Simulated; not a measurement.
AlH₉OSi₂ (SMILES [AlH3-][O+]([SiH3])[SiH3])

```xyz
13

Al   -0.0290    1.4745   -1.1200
O     0.1286   -0.1377    0.0540
Si    0.4941    0.2183    1.6687
Si   -0.4438   -1.5646   -0.6563
H    -1.2169    0.8860   -2.0213
H    -0.3951    2.4897    0.0651
H     1.4192    1.5859   -1.7761
H     0.9191   -1.0666    2.2751
H     1.5957    1.1995    1.6585
H    -0.7187    0.7290    2.3398
H    -1.9209   -1.5507   -0.6529
H     0.0653   -2.6658    0.1968
H     0.1229   -1.6320   -2.0167
```

Geometry: PBE0-D4/def2-TZVP.

The calculation used RKS PBE0-D4/def2-TZVPP.

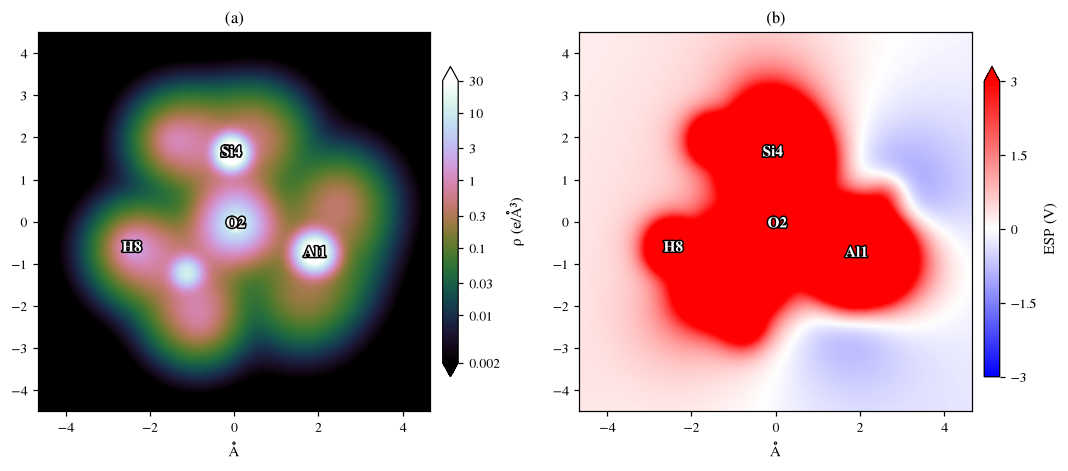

Figure 1. (a) electron density; (b) molecular electrostatic potential on the plane of atoms Al1, O2 and Si4.

Question: What does the map show?

Answer: Atoms in the plane: Al, O, Si and H.
Si–O (1.69 Å): ρ at the midpoint is about 1 e/Å³.
Al–O (2.00 Å): the density is about 0.43 e/Å³ at the midpoint.
In this plane, outside the dense part of the molecule, the potential is most negative (−0.9 V) near H5, which lies off the plane.

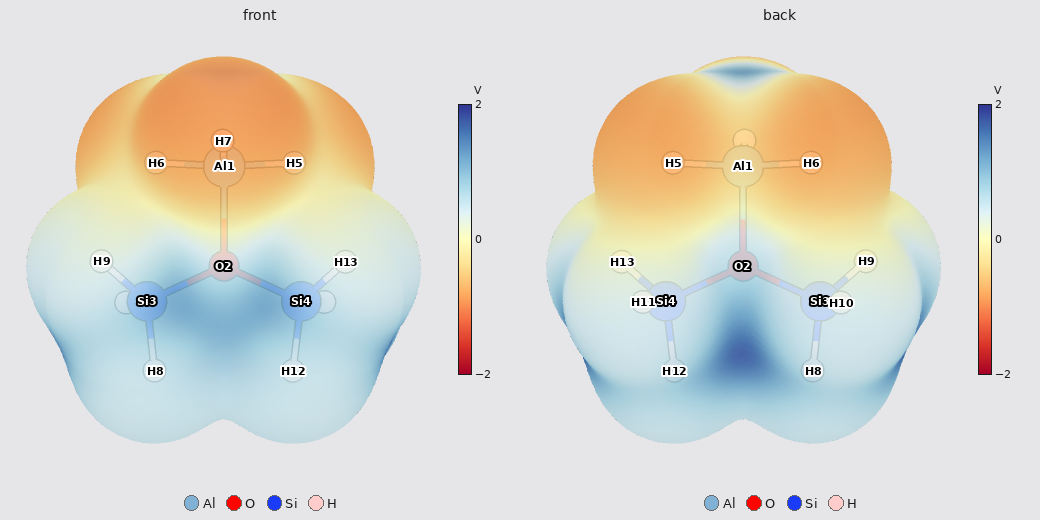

Figure 2. The molecular electrostatic potential painted on the density surface at 0.001 e/bohr³, seen from the front and from behind; the colour scale runs from red (negative) to blue (positive).

Question: Which sites attract a positive test charge, and which a negative one?

Answer: A positive charge is drawn to the negative regions and a negative charge to the positive ones. The most negative region (about −0.9 V) lies over H7, the most positive (about +1.7 V) over Si3 and Si4.

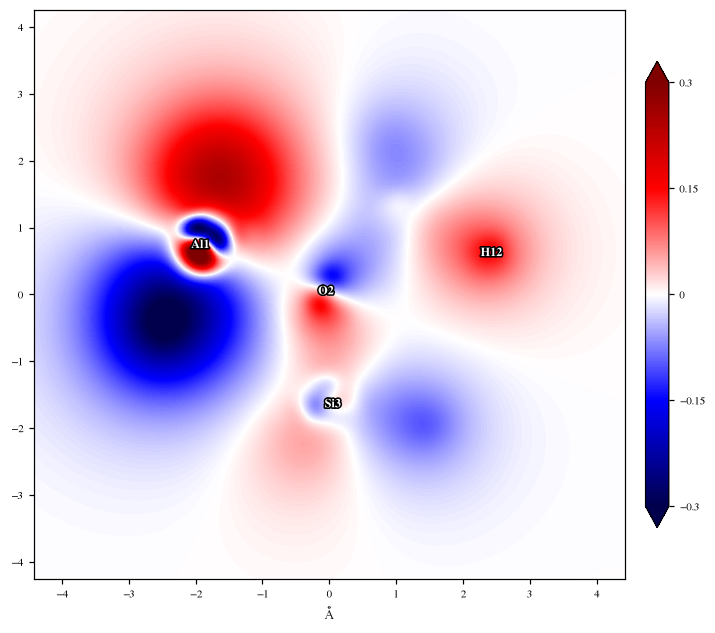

Figure 3. The HOMO−1 on the plane of atoms Al1, O2 and Si3 (values in Å⁻³ᐟ²; the overall sign is arbitrary).

Question: Describe this orbital and give its energy.

Answer: It lies mainly on Al1 (about 30 %), H5 (about 30 %) and H6 (about 30 %). Its energy is −7.82 eV.

Time and hardware: the PBE0-D4/def2-TZVPP single point behind this (13 atoms in its input) needed 7.5 s on 2 threads (processor not recorded). Launch command: `dft run in.yaml --threads 2 --pin off --events-out ev --progress --plain --max-ram 20480MiB --backend cpu`. The program was a development build.
